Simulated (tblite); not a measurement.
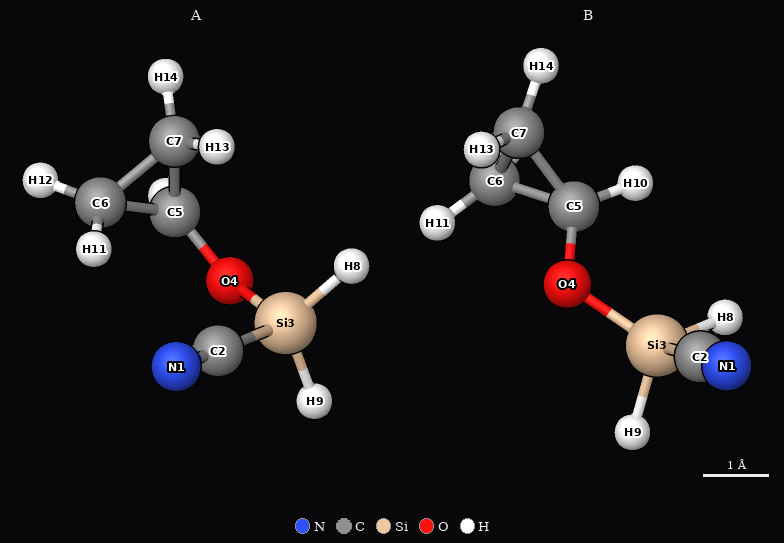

Two geometries of C₄H₇NOSi, drawn at one scale. One is the start of a relaxation, the other its converged end. The picture is a ball-and-stick view, seen from a free direction.

All numbers below come from tblite 0.8.0, GFN2-xTB geometry optimisation, gas phase. 

Q: Which of the two is the end point?

A: Structure A is the relaxed one. The energy falls by 0.650 eV in 195 geometry steps. The atom that moves furthest after the best rigid fit is N1 (2.52 Å). Largest moves by element: N 2.52 Å, H 2.01 Å, O 1.51 Å, C 1.45 Å, Si 0.49 Å. Some distances before and after: Si3–O4 1.697 → 1.612 Å, C6–H11 1.121 → 1.079 Å, C2–Si3 1.837 → 1.878 Å, C5–H10 1.114 → 1.085 Å. Among the angles between lasting bonds that change: Si3–O4–C5 116.8° → 135.3°, O4–C5–H10 122.0° → 109.6°, H8–Si3–H9 106.4° → 117.3°. Groups turn about O4–C5 by about 165°, Si3–O4 by about 55°. Cost: 1.2 s on 1 thread of Arm Neoverse V1, with other jobs on the host.
